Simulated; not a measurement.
# Li2As: which structure is lowest, part 2 of 3

Which of 2 starting structures gives the lowest energy for Li2As? Each is relaxed alike.

DFT PBE, scalar-relativistic, plane waves, PAW.

**4. The relaxation (candidate A)**

Input file input.yaml:

```yaml
crystal:
  lattice:
    - [2.0640795752, 1.1916968984, 3.7338315357]
    - [-2.0640795752, 1.1916968984, 3.7338315357]
    - [0.0, -2.3833937967, 3.7338315357]
  atoms:
    - { symbol: Li, position: [0.7641937625, 0.7641937625, 0.7641937625] }
    - { symbol: Li, position: [0.2358062375, 0.2358062375, 0.2358062375] }
    - { symbol: As, position: [0.0, 0.0, 0.0] }
basis:
  ecutwfc: 420
kpoints:
  mp_grid: { grid: [12, 12, 12] }
hamiltonian:
  xc: pbe
scf:
  occupations: { method: gaussian, width: 0.1 }
output:
  forces: true
  stress: true
  eigenvalues: true
relax:
  adjacent_minimum: "off"
  f_tol: 0.01
  max_steps: 80
  cell: { stress_tol: 0.05 }
```

Started as:

```
dft run input.yaml --threads 1 --pin off --max-ram 2560MiB --backend cpu --events-out ev --progress --plain --runs-dir out
```

The log of the run:

```text
Warning: RAYON_NUM_THREADS=1 ignored (pool sized by the plan → 1); use --threads N
[... 9 set-up lines as earlier in the session ...]
Crystal: 3 atoms, lattice volume = 55.106 Å³
Basis set: ecut = 420 eV, 1069 PW (Γ), exchange–correlation on 60×60×60 points (8 copies of the dense FFT grid, shifted against one another)
Bands: 15, of which v1, the nominal top of the filled ones, is band 11 counted from 1 (10 counted from 0)
[... 1 set-up line as earlier in the session ...]
Space group: R-3m (ITA 166), of the structure as read, at distance tolerance 3.8e-5 Å
k-points: 189 of 1728
[... 8 set-up lines as earlier in the session ...]
SCF iter   1: F=—  HF=-5266.833119 eV  |F-HF|=—  |Δ(HF+E_count)|=         —  Δρ=1.28e-3  dr2=1.77e-3  ethr=1.77e-3  ⟨swp⟩=4.7  Hψ=12692  notcnv=0
preconditioner: auto → LDOS  [metal: Δε(μ)=0.006 eV  Ē_g=9.164 eV  σ=0.100 eV  W_gap=0.03  n_scr=14 (ndim 8)  ℏωp=13.2 eV  f_vac=0.019  D(μ)=1.82/eV (n_scr^D=14)  β→1.0]
SCF iter   2: F=—  HF=-5266.832627 eV  |F-HF|=—  |Δ(HF+E_count)|=   4.92e-4  Δρ=7.99e-4  dr2=6.44e-4  ethr=8.42e-6  ⟨swp⟩=2.0  Hψ=5933  notcnv=0
SCF iter   3: F=—  HF=-5266.832379 eV  |F-HF|=—  |Δ(HF+E_count)|=   2.48e-4  Δρ=3.37e-4  dr2=5.32e-5  ethr=3.07e-6  ⟨swp⟩=2.0  Hψ=4386  notcnv=0
SCF iter   4: F=—  HF=-5266.832318 eV  |F-HF|=—  |Δ(HF+E_count)|=   6.12e-5  Δρ=1.64e-4  dr2=1.79e-5  ethr=2.53e-7  ⟨swp⟩=2.0  Hψ=4314  notcnv=0
SCF iter   5: F=—  HF=-5266.832317 eV  |F-HF|=—  |Δ(HF+E_count)|=   5.35e-7  Δρ=4.82e-5  dr2=1.24e-6  ethr=8.51e-8  ⟨swp⟩=3.0  Hψ=4464  notcnv=0
SCF iter   6: F=—  HF=-5266.832318 eV  |F-HF|=—  |Δ(HF+E_count)|=   4.83e-7  Δρ=1.35e-5  dr2=1.44e-7  ethr=5.92e-9  ⟨swp⟩=2.0  Hψ=3259  notcnv=0
SCF iter   7: F=-5266.832318 eV  HF=-5266.832318 eV  |F-HF|=1.26e-10  |Δ(HF+E_count)|=   9.30e-9  Δρ=2.10e-6  dr2=3.13e-9  ethr=4.76e-10  ⟨swp⟩=4.9  Hψ=9887  notcnv=0
SCF 1 converged in 7 iterations: F = -5266.832318 eV  dr2 = 3.13e-9
relax step   1: F+E_penalty+E_count = -5266.83231788 eV  Δ(F+E_penalty+E_count) = +0.000e0 eV  max|allowed force component| = 4.087e-2 eV/Å  Δτ_max = 0.0000 Å  P = -0.148 GPa  Ω = 55.106 Å³  (7 SCF iters, dr2 threshold 1.00e-7 eV, accepted)
Crystal: 3 atoms, lattice volume = 54.925 Å³
Basis set: ecut = 420 eV, 1045 PW (Γ), exchange–correlation on 60×60×60 points (8 copies of the dense FFT grid, shifted against one another)
[... 2 set-up lines as earlier in the session ...]
iter 1 solved again at ethr=1.18e-5 eV; its pass at ethr=3.10e-3 eV (dr2=2.47e-3 eV) is discarded
SCF iter   1: F=—  HF=-5266.834443 eV  |F-HF|=—  |Δ(HF+E_count)|=         —  Δρ=1.87e-3  dr2=2.42e-3  ethr=1.18e-5  ⟨swp⟩=1.0  Hψ=15167  notcnv=0
preconditioner: auto → LDOS  [metal: Δε(μ)=0.005 eV  Ē_g=9.195 eV  σ=0.100 eV  W_gap=0.03  n_scr=14 (ndim 8)  ℏωp=13.3 eV  f_vac=0.014  D(μ)=1.94/eV (n_scr^D=14)  β→1.0]
SCF iter   2: F=—  HF=-5266.833868 eV  |F-HF|=—  |Δ(HF+E_count)|=   5.75e-4  Δρ=9.68e-4  dr2=5.98e-4  ethr=1.15e-5  ⟨swp⟩=2.0  Hψ=3483  notcnv=0
SCF iter   3: F=—  HF=-5266.833745 eV  |F-HF|=—  |Δ(HF+E_count)|=   1.23e-4  Δρ=7.83e-5  dr2=1.59e-6  ethr=2.85e-6  ⟨swp⟩=2.0  Hψ=3462  notcnv=0
SCF iter   4: F=—  HF=-5266.833712 eV  |F-HF|=—  |Δ(HF+E_count)|=   3.31e-5  Δρ=1.47e-5  dr2=1.70e-7  ethr=5.16e-10  ⟨swp⟩=5.4  Hψ=13310  notcnv=0
SCF iter   5: F=-5266.833712 eV  HF=-5266.833712 eV  |F-HF|=1.25e-8  |Δ(HF+E_count)|=   8.58e-8  Δρ=7.70e-6  dr2=2.81e-8  ethr=5.16e-10  ⟨swp⟩=5.0  Hψ=11682  notcnv=0
SCF 2 converged in 5 iterations: F = -5266.833712 eV  dr2 = 2.81e-8
relax step   2: F+E_penalty+E_count = -5266.83371218 eV  Δ(F+E_penalty+E_count) = -1.394e-3 eV  max|allowed force component| = 6.784e-4 eV/Å  Δτ_max = 0.0237 Å  P = +0.014 GPa  Ω = 54.925 Å³  energy of the carried Pulay correction = +9.846e-6 eV  (5 SCF iters, dr2 threshold 1.08e-7 eV, accepted)
Crystal: 3 atoms, lattice volume = 54.943 Å³
Basis set: ecut = 420 eV, 1051 PW (Γ), exchange–correlation on 60×60×60 points (8 copies of the dense FFT grid, shifted against one another)
iter 1 solved again at ethr=6.45e-6 eV; its pass at ethr=3.10e-3 eV (dr2=1.35e-3 eV) is discarded
SCF iter   1: F=—  HF=-5266.834914 eV  |F-HF|=—  |Δ(HF+E_count)|=         —  Δρ=1.41e-3  dr2=1.19e-3  ethr=6.45e-6  ⟨swp⟩=2.0  Hψ=17412  notcnv=0
preconditioner: auto → LDOS  [metal: Δε(μ)=0.015 eV  Ē_g=9.201 eV  σ=0.100 eV  W_gap=0.08  n_scr=14 (ndim 8)  ℏωp=13.3 eV  f_vac=0.015  D(μ)=1.95/eV (n_scr^D=14)  β→1.0]
SCF iter   2: F=—  HF=-5266.834683 eV  |F-HF|=—  |Δ(HF+E_count)|=   2.30e-4  Δρ=7.01e-4  dr2=3.23e-4  ethr=5.68e-6  ⟨swp⟩=2.0  Hψ=3481  notcnv=0
SCF iter   3: F=—  HF=-5266.834610 eV  |F-HF|=—  |Δ(HF+E_count)|=   7.36e-5  Δρ=6.16e-5  dr2=8.08e-7  ethr=1.54e-6  ⟨swp⟩=2.0  Hψ=3477  notcnv=0
SCF iter   4: F=—  HF=-5266.834580 eV  |F-HF|=—  |Δ(HF+E_count)|=   2.96e-5  Δρ=1.10e-5  dr2=6.67e-8  ethr=7.66e-10  ⟨swp⟩=5.6  Hψ=13673  notcnv=0
SCF iter   5: F=-5266.834580 eV  HF=-5266.834580 eV  |F-HF|=5.61e-9  |Δ(HF+E_count)|=   4.55e-8  Δρ=5.85e-6  dr2=1.31e-8  ethr=3.18e-10  ⟨swp⟩=2.0  Hψ=9992  notcnv=0
SCF 3 converged in 5 iterations: F = -5266.834580 eV  dr2 = 1.31e-8
relax step   3: F+E_penalty+E_count = -5266.83458009 eV  Δ(F+E_penalty+E_count) = -8.679e-4 eV  max|allowed force component| = 8.577e-3 eV/Å  Δτ_max = 0.0165 Å  P = +0.063 GPa  Ω = 54.943 Å³  energy of the carried Pulay correction = +8.887e-6 eV  (5 SCF iters, dr2 threshold 1.61e-7 eV, accepted)
Crystal: 3 atoms, lattice volume = 55.232 Å³
Basis set: ecut = 420 eV, 1067 PW (Γ), exchange–correlation on 60×60×60 points (8 copies of the dense FFT grid, shifted against one another)
iter 1 solved again at ethr=7.59e-5 eV; its pass at ethr=3.10e-3 eV (dr2=1.59e-2 eV) is discarded
SCF iter   1: F=—  HF=-5266.840241 eV  |F-HF|=—  |Δ(HF+E_count)|=         —  Δρ=5.21e-3  dr2=1.55e-2  ethr=7.59e-5  ⟨swp⟩=1.5  Hψ=19571  notcnv=0
preconditioner: auto → LDOS  [metal: Δε(μ)=0.003 eV  Ē_g=9.201 eV  σ=0.100 eV  W_gap=0.02  n_scr=14 (ndim 8)  ℏωp=13.2 eV  f_vac=0.017  D(μ)=2.27/eV (n_scr^D=14)  β→1.0]
SCF iter   2: F=—  HF=-5266.837955 eV  |F-HF|=—  |Δ(HF+E_count)|=   2.29e-3  Δρ=2.86e-3  dr2=5.56e-3  ethr=7.39e-5  ⟨swp⟩=2.0  Hψ=4125  notcnv=0
SCF iter   3: F=—  HF=-5266.836638 eV  |F-HF|=—  |Δ(HF+E_count)|=   1.32e-3  Δρ=2.16e-4  dr2=1.11e-5  ethr=2.65e-5  ⟨swp⟩=2.0  Hψ=3421  notcnv=0
SCF iter   4: F=—  HF=-5266.836659 eV  |F-HF|=—  |Δ(HF+E_count)|=   2.12e-5  Δρ=3.62e-5  dr2=7.42e-7  ethr=5.28e-8  ⟨swp⟩=2.0  Hψ=4607  notcnv=0
SCF iter   5: F=—  HF=-5266.836659 eV  |F-HF|=—  |Δ(HF+E_count)|=   1.61e-7  Δρ=1.29e-5  dr2=1.13e-7  ethr=5.11e-10  ⟨swp⟩=6.6  Hψ=14307  notcnv=0
SCF iter   6: F=-5266.836659 eV  HF=-5266.836659 eV  |F-HF|=8.65e-10  |Δ(HF+E_count)|=   3.49e-8  Δρ=3.32e-6  dr2=4.33e-9  ethr=5.11e-10  ⟨swp⟩=4.7  Hψ=10284  notcnv=0
SCF 4 converged in 6 iterations: F = -5266.836659 eV  dr2 = 4.33e-9
relax step   4: F+E_penalty+E_count = -5266.83665944 eV  Δ(F+E_penalty+E_count) = -2.079e-3 eV  max|allowed force component| = 1.864e-3 eV/Å  Δτ_max = 0.0585 Å  P = +0.059 GPa  Ω = 55.232 Å³  energy of the carried Pulay correction = -6.879e-6 eV  (6 SCF iters, dr2 threshold 1.07e-7 eV, accepted)
Crystal: 3 atoms, lattice volume = 55.394 Å³
Basis set: ecut = 420 eV, 1079 PW (Γ), exchange–correlation on 60×60×60 points (8 copies of the dense FFT grid, shifted against one another)
iter 1 solved again at ethr=1.33e-5 eV; its pass at ethr=3.10e-3 eV (dr2=2.80e-3 eV) is discarded
SCF iter   1: F=—  HF=-5266.837568 eV  |F-HF|=—  |Δ(HF+E_count)|=         —  Δρ=2.17e-3  dr2=2.71e-3  ethr=1.33e-5  ⟨swp⟩=2.0  Hψ=19300  notcnv=0
preconditioner: auto → LDOS  [metal: Δε(μ)=0.012 eV  Ē_g=9.198 eV  σ=0.100 eV  W_gap=0.07  n_scr=14 (ndim 8)  ℏωp=13.2 eV  f_vac=0.017  D(μ)=2.33/eV (n_scr^D=14)  β→1.0]
SCF iter   2: F=—  HF=-5266.837159 eV  |F-HF|=—  |Δ(HF+E_count)|=   4.09e-4  Δρ=1.21e-3  dr2=9.93e-4  ethr=1.29e-5  ⟨swp⟩=2.0  Hψ=3490  notcnv=0
SCF iter   3: F=—  HF=-5266.836933 eV  |F-HF|=—  |Δ(HF+E_count)|=   2.26e-4  Δρ=9.18e-5  dr2=1.82e-6  ethr=4.73e-6  ⟨swp⟩=2.1  Hψ=3593  notcnv=0
SCF iter   4: F=—  HF=-5266.836932 eV  |F-HF|=—  |Δ(HF+E_count)|=   6.77e-7  Δρ=3.50e-5  dr2=3.83e-7  ethr=8.67e-9  ⟨swp⟩=2.3  Hψ=5124  notcnv=0
SCF iter   5: F=—  HF=-5266.836931 eV  |F-HF|=—  |Δ(HF+E_count)|=   1.41e-6  Δρ=1.27e-5  dr2=4.00e-8  ethr=1.82e-9  ⟨swp⟩=2.0  Hψ=4435  notcnv=0
SCF iter   6: F=—  HF=-5266.836931 eV  |F-HF|=—  |Δ(HF+E_count)|=   2.61e-7  Δρ=3.35e-6  dr2=4.20e-9  ethr=7.47e-11  ⟨swp⟩=6.0  Hψ=14999  notcnv=0
SCF iter   7: F=-5266.836931 eV  HF=-5266.836931 eV  |F-HF|=6.18e-11  |Δ(HF+E_count)|=   1.12e-8  Δρ=8.89e-7  dr2=4.97e-10  ethr=2.00e-11  ⟨swp⟩=4.2  Hψ=9259  notcnv=0
SCF 5 converged in 7 iterations: F = -5266.836931 eV  dr2 = 4.97e-10
relax step   5: F+E_penalty+E_count = -5266.83693071 eV  Δ(F+E_penalty+E_count) = -2.713e-4 eV  max|allowed force component| = 8.796e-3 eV/Å  Δτ_max = 0.0252 Å  P = +0.002 GPa  Ω = 55.394 Å³  energy of the carried Pulay correction = -1.564e-5 eV  (7 SCF iters, dr2 threshold 1.57e-8 eV, accepted)
Crystal: 3 atoms, lattice volume = 55.481 Å³
iter 1 solved again at ethr=8.95e-6 eV; its pass at ethr=3.10e-3 eV (dr2=1.88e-3 eV) is discarded
SCF iter   1: F=—  HF=-5266.837428 eV  |F-HF|=—  |Δ(HF+E_count)|=         —  Δρ=1.70e-3  dr2=1.72e-3  ethr=8.95e-6  ⟨swp⟩=2.0  Hψ=18413  notcnv=0
preconditioner: auto → LDOS  [metal: Δε(μ)=0.002 eV  Ē_g=9.194 eV  σ=0.100 eV  W_gap=0.01  n_scr=14 (ndim 8)  ℏωp=13.2 eV  f_vac=0.017  D(μ)=2.37/eV (n_scr^D=14)  β→1.0]
SCF iter   2: F=—  HF=-5266.837167 eV  |F-HF|=—  |Δ(HF+E_count)|=   2.61e-4  Δρ=9.70e-4  dr2=6.36e-4  ethr=8.17e-6  ⟨swp⟩=2.0  Hψ=3485  notcnv=0
SCF iter   3: F=—  HF=-5266.837017 eV  |F-HF|=—  |Δ(HF+E_count)|=   1.50e-4  Δρ=6.74e-5  dr2=7.84e-7  ethr=3.03e-6  ⟨swp⟩=2.0  Hψ=3409  notcnv=0
SCF iter   4: F=—  HF=-5266.837018 eV  |F-HF|=—  |Δ(HF+E_count)|=   1.26e-6  Δρ=1.43e-5  dr2=5.83e-8  ethr=3.73e-9  ⟨swp⟩=2.0  Hψ=4853  notcnv=0
SCF iter   5: F=—  HF=-5266.837018 eV  |F-HF|=—  |Δ(HF+E_count)|=   2.70e-7  Δρ=6.17e-6  dr2=8.68e-9  ethr=2.77e-10  ⟨swp⟩=2.3  Hψ=4792  notcnv=0
SCF iter   6: F=—  HF=-5266.837018 eV  |F-HF|=—  |Δ(HF+E_count)|=   1.48e-8  Δρ=1.23e-6  dr2=6.35e-10  ethr=4.13e-11  ⟨swp⟩=2.0  Hψ=4446  notcnv=0
SCF iter   7: F=—  HF=-5266.837018 eV  |F-HF|=—  |Δ(HF+E_count)|=   1.40e-9  Δρ=3.07e-7  dr2=4.27e-11  ethr=3.02e-12  ⟨swp⟩=2.0  Hψ=4466  notcnv=0
SCF iter   8: F=-5266.837018 eV  HF=-5266.837018 eV  |F-HF|=4.55e-12  |Δ(HF+E_count)|=  2.46e-11  Δρ=6.16e-8  dr2=3.12e-12  ethr=1.00e-12  ⟨swp⟩=6.0  Hψ=13027  notcnv=0
SCF 6 converged in 8 iterations: F = -5266.837018 eV  dr2 = 3.12e-12
relax step   6: F+E_penalty+E_count = -5266.83701822 eV  Δ(F+E_penalty+E_count) = -8.751e-5 eV  max|allowed force component| = 8.737e-3 eV/Å  Δτ_max = 0.0206 Å  P = -0.035 GPa  Ω = 55.481 Å³  energy of the carried Pulay correction = -2.035e-5 eV  (8 SCF iters, accepted)
Crystal: 3 atoms, lattice volume = 55.477 Å³
iter 1 solved again at ethr=1.32e-6 eV; its pass at ethr=3.10e-3 eV (dr2=2.77e-4 eV) is discarded
SCF iter   1: F=—  HF=-5266.837125 eV  |F-HF|=—  |Δ(HF+E_count)|=         —  Δρ=6.40e-4  dr2=2.65e-4  ethr=1.32e-6  ⟨swp⟩=2.0  Hψ=17911  notcnv=0
preconditioner: auto → LDOS  [metal: Δε(μ)=0.000 eV  Ē_g=9.189 eV  σ=0.100 eV  W_gap=0.00  n_scr=14 (ndim 8)  ℏωp=13.2 eV  f_vac=0.016  D(μ)=2.37/eV (n_scr^D=14)  β→1.0]
SCF iter   2: F=—  HF=-5266.837078 eV  |F-HF|=—  |Δ(HF+E_count)|=   4.76e-5  Δρ=3.79e-4  dr2=9.43e-5  ethr=1.26e-6  ⟨swp⟩=2.0  Hψ=3486  notcnv=0
SCF iter   3: F=—  HF=-5266.837056 eV  |F-HF|=—  |Δ(HF+E_count)|=   2.18e-5  Δρ=2.40e-5  dr2=9.67e-8  ethr=4.49e-7  ⟨swp⟩=2.0  Hψ=3425  notcnv=0
SCF iter   4: F=—  HF=-5266.837056 eV  |F-HF|=—  |Δ(HF+E_count)|=   1.19e-7  Δρ=4.32e-6  dr2=5.81e-9  ethr=5.29e-11  ⟨swp⟩=6.4  Hψ=15528  notcnv=0
SCF iter   5: F=-5266.837056 eV  HF=-5266.837056 eV  |F-HF|=5.38e-10  |Δ(HF+E_count)|=  2.52e-10  Δρ=1.59e-6  dr2=1.00e-9  ethr=2.77e-11  ⟨swp⟩=4.5  Hψ=9328  notcnv=0
SCF 7 converged in 5 iterations: F = -5266.837056 eV  dr2 = 1.00e-9
relax step   7: F+E_penalty+E_count = -5266.83705597 eV  Δ(F+E_penalty+E_count) = -3.775e-5 eV  max|allowed force component| = 4.154e-3 eV/Å  Δτ_max = 0.0079 Å  P = -0.031 GPa  Ω = 55.477 Å³  energy of the carried Pulay correction = -2.014e-5 eV  (5 SCF iters, dr2 threshold 1.11e-8 eV, accepted)
Initial wavefunctions: pseudopotential atomic-orbital guess (no wavefunctions were taken with the density)
iter 1 solved again at ethr=6.67e-7 eV; its pass at ethr=3.10e-3 eV (dr2=1.40e-4 eV) is discarded
SCF iter   1: F=—  HF=-5266.836925 eV  |F-HF|=—  |Δ(HF+E_count)|=         —  Δρ=1.45e-4  dr2=2.86e-7  ethr=6.67e-7  ⟨swp⟩=2.0  Hψ=18852  notcnv=0
eigensolver tolerance schedule: the retry pair's looser diagonalisation over-reported the residual by 488.59 of it (diagonalisation noise at 0.12 of the residual, at the tolerance the schedule requests for it); recorded, not acted on — ethr = c·dr2/N_el stays at c = 1.0e-1
preconditioner: auto → LDOS  [metal: Δε(μ)=0.002 eV  Ē_g=9.192 eV  σ=0.100 eV  W_gap=0.01  n_scr=14 (ndim 8)  ℏωp=13.2 eV  f_vac=0.016  D(μ)=2.37/eV (n_scr^D=14)  β→1.0]
SCF iter   2: F=—  HF=-5266.837130 eV  |F-HF|=—  |Δ(HF+E_count)|=   2.06e-4  Δρ=4.77e-6  dr2=1.18e-8  ethr=1.36e-9  ⟨swp⟩=2.0  Hψ=4845  notcnv=0
SCF iter   3: F=—  HF=-5266.837130 eV  |F-HF|=—  |Δ(HF+E_count)|=   6.13e-9  Δρ=1.87e-6  dr2=2.65e-9  ethr=5.61e-11  ⟨swp⟩=2.0  Hψ=4809  notcnv=0
SCF iter   4: F=—  HF=-5266.837130 eV  |F-HF|=—  |Δ(HF+E_count)|=  2.45e-10  Δρ=5.37e-7  dr2=2.51e-10  ethr=1.26e-11  ⟨swp⟩=2.0  Hψ=4431  notcnv=0
SCF iter   5: F=—  HF=-5266.837130 eV  |F-HF|=—  |Δ(HF+E_count)|=  9.55e-11  Δρ=2.55e-7  dr2=5.50e-11  ethr=1.00e-12  ⟨swp⟩=5.0  Hψ=10973  notcnv=0
SCF iter   6: F=-5266.837130 eV  HF=-5266.837130 eV  |F-HF|=0.00e0  |Δ(HF+E_count)|=  1.00e-11  Δρ=4.98e-8  dr2=1.54e-12  ethr=1.00e-12  ⟨swp⟩=5.0  Hψ=10339  notcnv=0
SCF 8 converged in 6 iterations: F = -5266.837130 eV  dr2 = 1.54e-12
relax step   8: F+E_penalty+E_count = -5266.83713050 eV  Δ(F+E_penalty+E_count) = -7.453e-5 eV  max|allowed force component| = 4.122e-3 eV/Å  Δτ_max = 0.0000 Å  P = -0.029 GPa  Ω = 55.477 Å³  stress off target by 4.28e-2 GPa  SCF on the basis re-selected at this cell (its energy is not comparable with the rows above)  (6 SCF iters)
basis re-selected at this cell: Δ(F+E_penalty+E_count) = -7.453e-5 eV, ΔP = +0.003 GPa vs the last step (what re-selecting the basis moved, of the pressure what is left beyond the Pulay correction that the steps carried, after the strain that the cell walked since its last selection, with what the two solves' SCF thresholds leave and, on support functions, any second-order correction that the steps lacked; it is no measure of the basis error at this ecutwfc). This SCF's stress stands 4.28e-2 GPa from its target on what of the cell is left free (relax.cell.stress_tol is 5.00e-2 GPa) and its largest allowed force component is 4.12e-3 eV/Å (relax.f_tol is 1.00e-2 eV/Å): within both
SCF converged after 6 iterations
Free energy (F): -5266.837130 eV
Harris-Foulkes:  -5266.837130 eV  (|F-HF|=0.00e0)
Internal energy: -5266.825301 eV  (E = F + TS)
E sigma→0 (E₀):  -5266.831216 eV
Entropy (-TS):   -0.011830 eV (-3.943 meV/atom)
Fermi energy:    3.506715 eV
--- Per-component energies (eV) ---
  E_band       = -470.979856
  E_kinetic    = 147.009190
  E_local      = -2377.398730  (includes V_loc(G=0)·N_el)
  E_nonlocal   = -737.037140
  E_hartree    = 1198.175876
  E_xc         = -100.409519
  E_vxc        = -106.548414  (∫ρ·V_xc dr)
  E_paw        = -1877.231457  (= ΣΔE_a)
  E_vpaw       = 206.643395  (= ΣTr[D̂ρ^β])
  E_aug_tail   = 0.000047  (compensation charges beyond the density's cutoff)
  E_ewald      = -1519.933567
  E_smearing   = -0.011830  (= −TS)
  E_closure    = 0.000000  (closes the sum)
  Σ components = -5266.837130   (vs F -5266.837130, Δ=0.00e0)
--- Forces (eV/Å), atoms counted from 1 ---
  atom   1  Li    -0.00000000    -0.00000000    -0.00412179
  atom   2  Li    -0.00000000     0.00000000     0.00412179
  atom   3  As    -0.00000000     0.00000000     0.00000000
  max |Σ_I F_I| component: 9.25e-18 eV/Å
--- Stress (GPa, compression-positive) ---
       -0.042837      -0.000000       0.000000
        0.000000      -0.042837       0.000000
        0.000000       0.000000       0.000018
  P = ⅓ Tr σ = -0.0286 GPa (-0.286 kbar)
--- Band table (eV; the first three rows and the last of 189) ---
  k-point 0: bands = ["-41.3845", "-41.3623", "-30.5919", "-30.5919", "-30.5891", "-30.5834", "-30.5834", "-6.2202", "4.3506", "4.3722", "4.3722", "7.2788", "8.6803", "8.7135", "8.7135"]
  k-point 1: bands = ["-41.3841", "-41.3627", "-30.5919", "-30.5919", "-30.5891", "-30.5834", "-30.5834", "-6.1886", "3.9340", "4.2922", "4.3110", "7.5534", "8.8105", "8.8384", "8.9572"]
  k-point 2: bands = ["-41.3830", "-41.3638", "-30.5918", "-30.5918", "-30.5890", "-30.5834", "-30.5834", "-6.0987", "3.0644", "4.1412", "4.1596", "7.9254", "9.0943", "9.1148", "9.6670"]
  k-point 188: bands = ["-41.3734", "-41.3729", "-30.5916", "-30.5916", "-30.5885", "-30.5833", "-30.5833", "-5.6715", "0.8191", "3.6945", "3.6945", "8.6087", "9.0511", "9.0511", "11.5831"]
--- Relaxed structure (7 steps of the walk, 7 accepted, 1 SCFs on fresh bases) ---
  F+E_penalty+E_count = -5266.83713050 eV   max|allowed force component| = 4.122e-3 eV/Å   (the final SCF, on the basis selected at the relaxed cell)
  cell:  # Å, volume = 55.4770 Å³
    - [2.1385165184671258, 1.2346730876190877, 3.5018442952462143]
    - [-2.1385165184671258, 1.2346730876190877, 3.5018442952462143]
    - [-1.9715645678720372e-33, -2.469346175191281, 3.5018442952627478]
  atoms:
    - { symbol: Li, position: [0.7505838604836241, 0.7505838604836241, 0.7505838604836242] }
    - { symbol: Li, position: [0.24941613951637584, 0.24941613951637584, 0.24941613951637587] }
    - { symbol: As, position: [5.883798477877872e-31, 5.8844464428915946e-31, -1.1768216264871418e-30] }
```

Wall time 36 s (1 thread of Intel Xeon 6975P-C (Granite Rapids), shared host); peak memory 0.5 GiB.

Step by step:

```
step  energy from step 1 (eV/cell)  largest force component (eV/Å)  pressure (GPa)  volume (Å³)
   1                        0.0000                          0.0409           -0.15        55.11
   2                       -0.0014                          0.0007            0.01        54.93
   3                       -0.0023                          0.0086            0.06        54.94
   4                       -0.0043                          0.0019            0.06        55.23
   5                       -0.0046                          0.0088            0.00        55.39
   6                       -0.0047                          0.0087           -0.03        55.48
   7                       -0.0047                          0.0042           -0.03        55.48
   8                       -0.0048                          0.0041           -0.03        55.48
```

Step 1 is the start. Step 8 repeats the geometry before it on a plane-wave basis chosen anew for that cell, so its energy need not be comparable with the rows above.

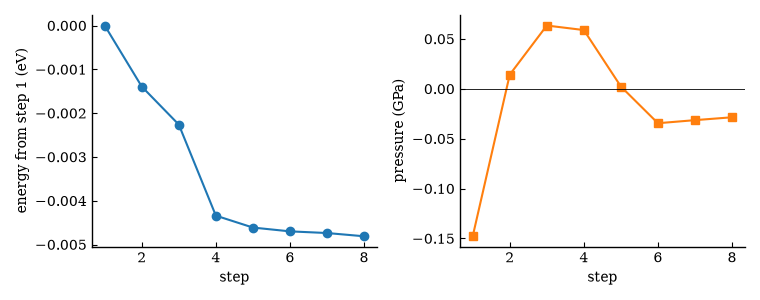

Energy and pressure along the relaxation.

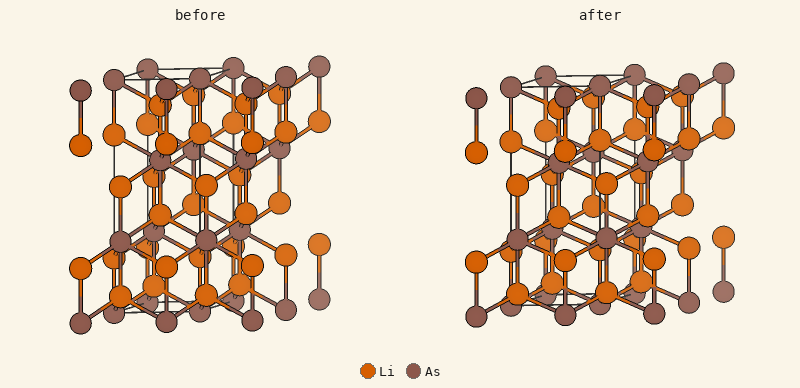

Before and after, at one scale.

Lengths and angles in the start's conventional setting:

|  | before | after | change |
| --- | --- | --- | --- |
| a (Å) | 4.128 | 4.277 | +3.6 % |
| b (Å) | 4.128 | 4.277 | +3.6 % |
| c (Å) | 11.201 | 10.506 | -6.2 % |
| volume (Å³/atom) | 18.37 | 18.49 | +0.7 % |
| shortest distance (Å) | 2.622 | 2.620 | -0.1 % |
| space group (0.01 Å) | R-3m | R-3m | same |

The run keeps the 12 symmetry operations of the start, so it could not have lowered the symmetry.

**5. Candidate B: anti-fluorite type (Fm-3m, No. 225)**

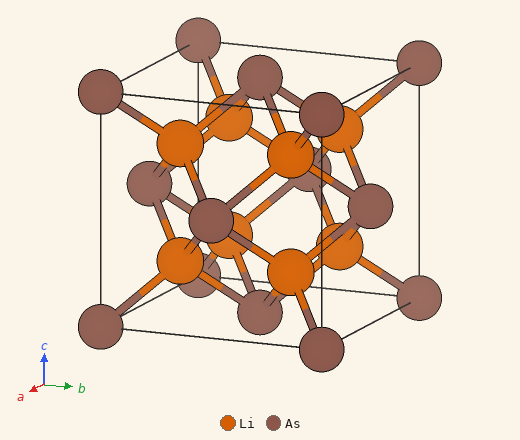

The start of candidate B, seen slightly off an axis (lithium orange, arsenic brown); 1×1×1 cells, with atoms on the faces drawn twice.

```
CELL_PARAMETERS angstrom
0.00000 2.80389 2.80389
2.80389 0.00000 2.80389
2.80389 2.80389 0.00000
ATOMIC_POSITIONS crystal
Li 0.25000 0.25000 0.25000
Li 0.75000 0.75000 0.75000
As 0.00000 0.00000 0.00000
```

(Part 2 of 3 ends here.)
